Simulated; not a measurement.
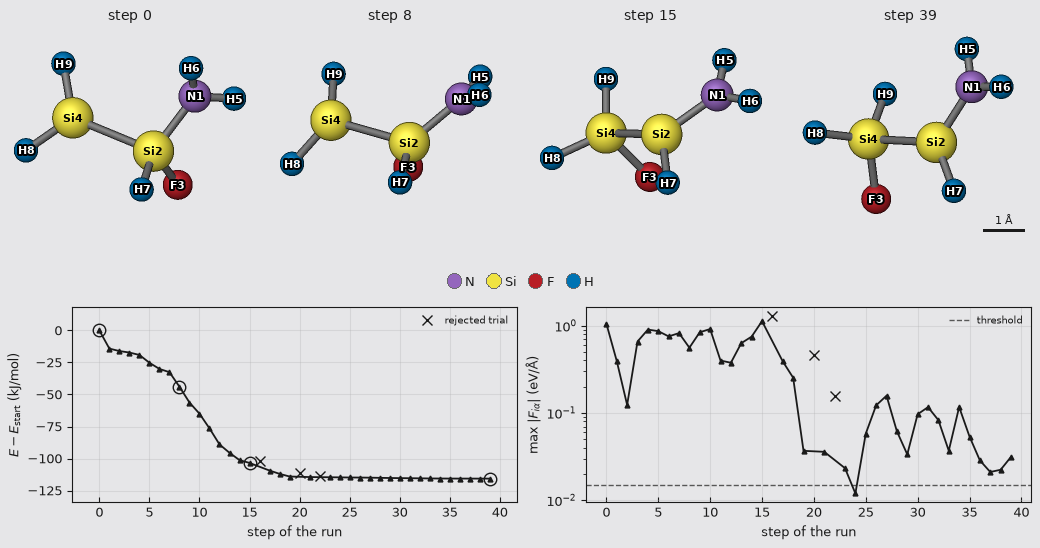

Frames of a relaxation of Si2NH5F (charge +1), marked on the history of the run. The picture is a ball-and-stick view, seen at a tilt.

The run was meant to prepare an end point of a later path (torsion) calculation, from a guessed geometry; whether the relaxed structure still is that end point isn't judged here.

Level of theory: RKS revPBE-D4/def2-SVP. (no spin polarisation; force threshold 0.015 eV/Å; at most 40 steps)

> What happens along the run?

The relaxation stopped without meeting its thresholds, so the last structure isn't shown to be converged. It used up its limit of 40 steps. The atom that moves furthest after the best rigid fit is F3 (2.25 Å). By element the largest moves are F 2.25 Å, H 1.73 Å, Si 0.79 Å, N 0.55 Å. Near-neighbour distances that change, for instance: Si2–F3 1.598 → 3.140 Å, F3–Si4 3.066 → 1.630 Å, Si2–H7 1.454 → 1.495 Å, Si4–H8 1.470 → 1.494 Å. New bonds form: F3–Si4 (3.07 → 1.63 Å). Bonds break: Si2–F3 (1.60 → 3.14 Å). Among the angles between lasting bonds that change: Si2–Si4–H9 127.9° → 106.4°, Si2–Si4–H8 126.5° → 106.7°, N1–Si2–Si4 105.5° → 121.5°. After 36 accepted moves (39 points after the start) the energy has fallen by 115.7 kJ/mol. Largest force component: 1.1 eV/Å at the start, 0.031 eV/Å at the end. The line search rejected the trial steps at points 16, 20, 22 of the run, counted from 0. The forces were under the threshold at step 24 (counted from 0), but the run went on from there. From step 0 to 8: H6 moves most (1.04 Å), energy −43.9 kJ/mol. From step 8 to 15: F3 moves most (0.89 Å), energy −59.5 kJ/mol. From step 15 to 39: F3 moves most (0.96 Å), energy −12.3 kJ/mol.

Run time: the revPBE-D4/def2-SVP relaxation behind this (9 atoms in its input) lasted 1.7 min of wall time on one thread (processor not recorded). Launch command: `dft run input.yaml --threads 1 --pin off --max-ram 2048MiB --backend cpu --events-out ev --progress --plain --runs-dir out`. The program was a development build.
